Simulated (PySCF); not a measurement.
**C₆H₄F₃ (charge +1): geometry relaxation**

- system: C₆H₄F₃, charge +1
- method: PBE0-D3(BJ)/def2-SVP geometry optimisation, gas phase (PySCF 2.14.0)

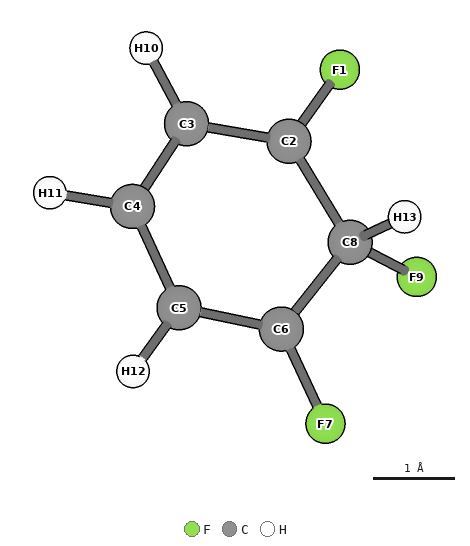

Figure 1. The input geometry (ball-and-stick view, seen at a tilt; atoms are numbered from 1 in the order of the input).

The input
```
{"job": {"xc": "PBE0", "basis": "def2-SVP", "d3": "d3bj", "grid": 1, "kind": "geom"}, "charge": 1, "multiplicity": 1}
F     -2.177676     1.558160     0.173297
C     -1.162639     0.752364     0.136291
C     -1.311817    -0.596759    -0.055993
C     -0.179494    -1.408025    -0.179112
C      1.123123    -0.905749    -0.098820
C      1.322617     0.436872     0.093217
F      2.507804     0.962598     0.092926
C      0.182039     1.361333     0.385076
F      0.330741     2.604786    -0.116173
H     -2.303530    -1.010156    -0.184129
H     -0.316679    -2.461474    -0.389739
H      1.975128    -1.553139    -0.259268
H      0.216041     1.480206     1.504933
```

The first line tells a small driver script what to run in PySCF; the rest is the geometry in Å.

Machine: 1 CPU thread, shared host.

Command:
```bash
OMP_NUM_THREADS=1 python <driver script> task.json out
```

Log
```
step   0  E = -529.28200577  max force = 0.015154
step   1  E = -529.28259072  max force = 0.007329
step   2  E = -529.28385791  max force = 0.005076
step   3  E = -529.28400171  max force = 0.007699
step   4  E = -529.28434586  max force = 0.001482
step   5  E = -529.28431225  max force = 0.003665
step   6  E = -529.28436714  max force = 0.000750
step   7  E = -529.28437176  max force = 0.000186
optimisation converged
```

Trajectory as extended XYZ (Å, eV, eV/Å), 8 frames, from step=0 to step=7
```
13
Properties=species:S:1:pos:R:3:forces:R:3 step=0 energy=-14402.49697
F    -2.1777    1.5582    0.1733    0.7006  -0.3777   0.0084
C    -1.1626    0.7524    0.1363   -0.3406   0.1353  -0.1413
C    -1.3118   -0.5968   -0.0560   -0.3437   0.3385   0.0967
C    -0.1795   -1.4080   -0.1791    0.0811   0.6034   0.0296
C     1.1231   -0.9058   -0.0988    0.4195   0.2415   0.0810
C     1.3226    0.4369    0.0932    0.3640   0.0455  -0.1521
F     2.5078    0.9626    0.0929   -0.7793  -0.2245   0.0323
C     0.1820    1.3613    0.3851    0.0976   0.7762   0.1992
F     0.3307    2.6048   -0.1162   -0.0619  -0.4317  -0.1110
H    -2.3035   -1.0102   -0.1841   -0.3794  -0.1096   0.0037
H    -0.3167   -2.4615   -0.3897   -0.0542  -0.4176  -0.0423
H     1.9751   -1.5531   -0.2593    0.3415  -0.2020  -0.0086
H     0.2160    1.4802    1.5049   -0.0452  -0.3773   0.0042
13
Properties=species:S:1:pos:R:3:forces:R:3 step=1 energy=-14402.51289
F    -1.8200    1.9353   -0.2334   -0.2266  -0.0812   0.0953
C    -1.0366    0.9375   -0.0589    0.2926   0.1534  -0.0052
C    -1.3859   -0.3669   -0.2937    0.0427   0.0325  -0.0439
C    -0.3459   -1.3135   -0.3146    0.0775  -0.1409  -0.0245
C     1.0100   -1.0306   -0.0540   -0.0534  -0.1126  -0.0067
C     1.3435    0.2393    0.3128   -0.1843   0.0275   0.2144
F     2.5292    0.5581    0.6793    0.1383   0.2049  -0.1861
C     0.3005    1.2988    0.5052    0.0469  -0.3769   0.0667
F     0.7057    2.5299    0.2115    0.0252   0.1331  -0.0187
H    -2.4097   -0.6434   -0.5536    0.0015   0.0582  -0.0786
H    -0.5955   -2.3505   -0.5712   -0.0510   0.0787  -0.0091
H     1.7910   -1.7891   -0.1440   -0.0694  -0.0643   0.0731
H     0.1169    1.1988    1.6155   -0.0400   0.0877  -0.0768
13
Properties=species:S:1:pos:R:3:forces:R:3 step=2 energy=-14402.54737
F    -1.8601    1.8976   -0.1799    0.0364   0.1611   0.1228
C    -1.0244    0.9354   -0.0463   -0.2031  -0.0726  -0.0881
C    -1.3723   -0.3599   -0.3199    0.1194  -0.1433  -0.0325
C    -0.3494   -1.3246   -0.3143    0.0504   0.1303   0.0494
C     0.9988   -1.0438   -0.0158    0.2610  -0.0796   0.1117
C     1.3488    0.2361    0.3188   -0.2418   0.1614  -0.0460
F     2.5446    0.6086    0.5982    0.0175  -0.1710  -0.0769
C     0.3105    1.2966    0.5117   -0.0595  -0.1224  -0.0036
F     0.7091    2.5294    0.2052    0.0718   0.0526  -0.0074
H    -2.3915   -0.6134   -0.6186   -0.0051   0.0498  -0.0177
H    -0.6100   -2.3540   -0.5828    0.0133   0.0137  -0.0126
H     1.7671   -1.8176   -0.0769   -0.0060  -0.0220   0.0103
H     0.1321    1.2132    1.6216   -0.0543   0.0419  -0.0094
13
Properties=species:S:1:pos:R:3:forces:R:3 step=3 energy=-14402.55128
F    -1.8809    1.9106   -0.1085    0.0251  -0.0803  -0.0108
C    -1.0401    0.9436   -0.0398   -0.0281  -0.1692  -0.0213
C    -1.3562   -0.3524   -0.3453   -0.1407   0.1639  -0.0482
C    -0.3342   -1.3180   -0.3096    0.0694  -0.1746  -0.0117
C     1.0110   -1.0665    0.0226   -0.3959   0.2152   0.0326
C     1.3318    0.2319    0.3145    0.3510  -0.0670  -0.0785
F     2.5454    0.5946    0.5229   -0.0297   0.1440   0.0850
C     0.2981    1.2954    0.5087    0.1118   0.0382   0.0360
F     0.7023    2.5276    0.1953    0.0798  -0.0336  -0.0046
H    -2.3662   -0.6017   -0.6770   -0.0105  -0.0405   0.0261
H    -0.6015   -2.3408   -0.5906   -0.0211  -0.0480  -0.0131
H     1.7738   -1.8475   -0.0104    0.0064   0.0530  -0.0269
H     0.1200    1.2268    1.6181   -0.0175  -0.0011   0.0354
13
Properties=species:S:1:pos:R:3:forces:R:3 step=4 energy=-14402.56065
F    -1.8718    1.9069   -0.1185   -0.0290  -0.0500  -0.0142
C    -1.0369    0.9362   -0.0442    0.0559  -0.0310   0.0211
C    -1.3634   -0.3590   -0.3437   -0.0762   0.0592  -0.0285
C    -0.3404   -1.3248   -0.3132    0.0284   0.0631   0.0067
C     1.0016   -1.0528    0.0143    0.0152  -0.0676   0.0022
C     1.3410    0.2372    0.3144    0.0004   0.0679   0.0165
F     2.5467    0.6077    0.5514   -0.0224  -0.0354  -0.0040
C     0.3035    1.2945    0.5071    0.0395  -0.0059   0.0047
F     0.7124    2.5252    0.1956   -0.0047   0.0023  -0.0075
H    -2.3773   -0.6097   -0.6625   -0.0033  -0.0078   0.0072
H    -0.6007   -2.3516   -0.5906    0.0035  -0.0022   0.0064
H     1.7677   -1.8297   -0.0260    0.0107  -0.0002  -0.0109
H     0.1210    1.2236    1.6168   -0.0182   0.0075   0.0002
13
Properties=species:S:1:pos:R:3:forces:R:3 step=5 energy=-14402.55974
F    -1.8802    1.8927   -0.1261    0.0312   0.0925   0.0333
C    -1.0347    0.9321   -0.0455   -0.1228  -0.0020  -0.0314
C    -1.3693   -0.3600   -0.3446    0.1885  -0.0067   0.0326
C    -0.3378   -1.3171   -0.3134   -0.0541  -0.1306  -0.0350
C     1.0053   -1.0503    0.0134   -0.0231   0.0419  -0.0057
C     1.3435    0.2393    0.3176    0.0078  -0.0192   0.0127
F     2.5487    0.6047    0.5623   -0.0056   0.0152  -0.0034
C     0.3049    1.2955    0.5072   -0.0153  -0.0020   0.0132
F     0.7125    2.5261    0.1935   -0.0137   0.0008  -0.0080
H    -2.3839   -0.6139   -0.6589    0.0142   0.0048   0.0025
H    -0.5953   -2.3453   -0.5892    0.0068  -0.0061  -0.0015
H     1.7718   -1.8267   -0.0319   -0.0071  -0.0029   0.0005
H     0.1177    1.2266    1.6166   -0.0068   0.0143  -0.0099
13
Properties=species:S:1:pos:R:3:forces:R:3 step=6 energy=-14402.56123
F    -1.8777    1.8980   -0.1240    0.0045   0.0187   0.0119
C    -1.0360    0.9335   -0.0456   -0.0296  -0.0058  -0.0048
C    -1.3648   -0.3604   -0.3440    0.0386  -0.0020  -0.0038
C    -0.3375   -1.3220   -0.3144   -0.0065  -0.0191  -0.0032
C     1.0045   -1.0509    0.0131   -0.0035   0.0069  -0.0059
C     1.3416    0.2395    0.3174   -0.0007  -0.0142   0.0132
F     2.5466    0.6054    0.5619   -0.0033   0.0095  -0.0039
C     0.3031    1.2962    0.5072    0.0022  -0.0074   0.0043
F     0.7101    2.5269    0.1933   -0.0023  -0.0002  -0.0047
H    -2.3793   -0.6141   -0.6583    0.0017   0.0012  -0.0010
H    -0.5955   -2.3500   -0.5903    0.0028   0.0017  -0.0005
H     1.7723   -1.8260   -0.0317    0.0005   0.0009   0.0021
H     0.1157    1.2276    1.6164   -0.0044   0.0100  -0.0036
13
Properties=species:S:1:pos:R:3:forces:R:3 step=7 energy=-14402.56135
F    -1.8802    1.8966   -0.1197   -0.0034  -0.0072   0.0000
C    -1.0381    0.9319   -0.0454    0.0041  -0.0006   0.0024
C    -1.3626   -0.3623   -0.3468   -0.0005   0.0095  -0.0059
C    -0.3347   -1.3230   -0.3153   -0.0016  -0.0077  -0.0003
C     1.0061   -1.0507    0.0157    0.0050   0.0054  -0.0028
C     1.3407    0.2404    0.3196   -0.0039   0.0065   0.0019
F     2.5449    0.6108    0.5616   -0.0013  -0.0053   0.0019
C     0.3007    1.2959    0.5073   -0.0005  -0.0033   0.0085
F     0.7068    2.5264    0.1911    0.0003   0.0012  -0.0048
H    -2.3762   -0.6171   -0.6633    0.0012  -0.0032  -0.0002
H    -0.5911   -2.3509   -0.5927    0.0017  -0.0014  -0.0009
H     1.7750   -1.8248   -0.0275    0.0007   0.0008  -0.0001
H     0.1122    1.2303    1.6164   -0.0018   0.0052   0.0003
```

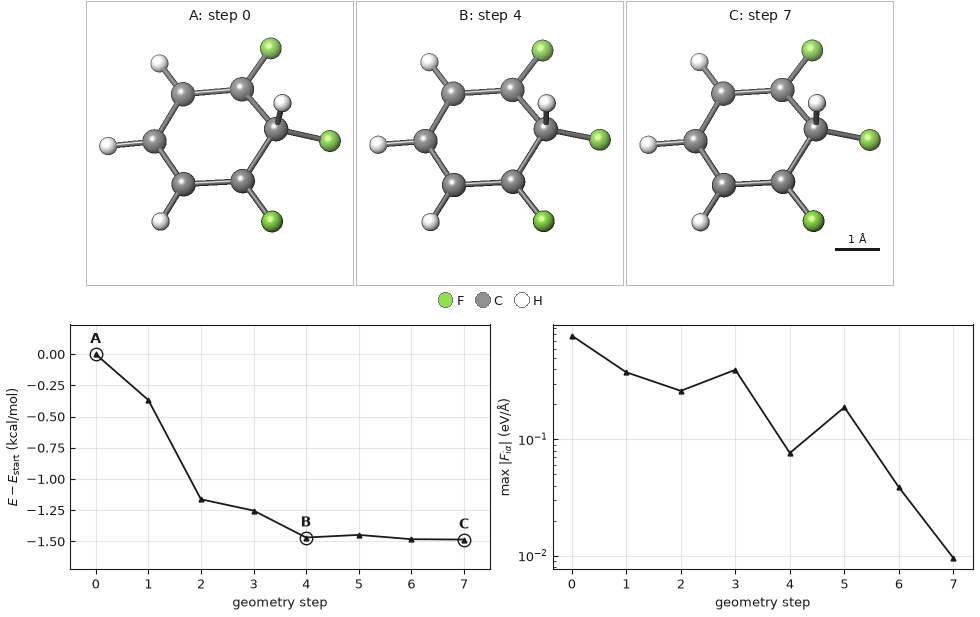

Figure 2. Frames of the relaxation (ball-and-stick view, seen at a tilt) above the curves, on which the letters mark them (steps are counted from 0).

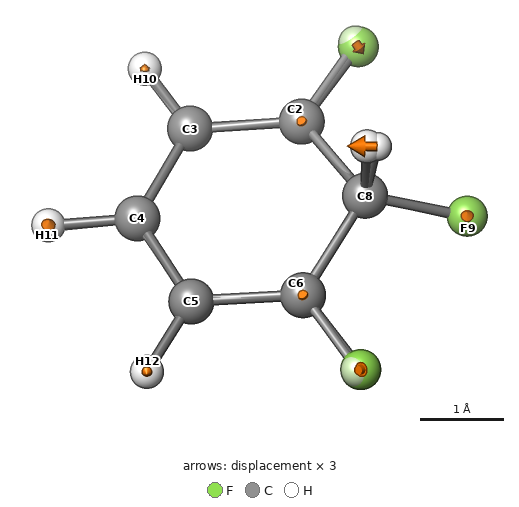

Figure 3. Start (faint) and end (solid) with the displacements as orange arrows, magnified 3 times (ball-and-stick view, seen at a tilt). The two geometries are laid on each other by the best rigid fit. The atom that moves furthest after the best rigid fit is H13 (0.13 Å). By element the largest moves are H 0.13 Å, F 0.06 Å, C 0.03 Å. Among the contacts that change: C8–F9 1.349 → 1.334 Å, C6–F7 1.297 → 1.283 Å, C4–H11 1.083 → 1.095 Å, C3–H10 1.082 → 1.092 Å. Among the angles that change: F9–C8–H13 105.6° → 109.8°, C6–C8–H13 103.6° → 101.5°, C2–C8–H13 103.6° → 101.5°. The energy falls by 1.48 kcal/mol in 7 geometry steps. Largest force component: 0.78 eV/Å at the start, 0.0095 eV/Å at the end. (Atoms are counted from 1 in the order of the input.)

Results in brief

- outcome: converged
- total energy: −529.284372 hartree
- point group: Cs
- wall time: 72 s
- peak memory: 0.59 GiB

Hardware used: one thread of Arm Neoverse V2. The machine was shared with other jobs.
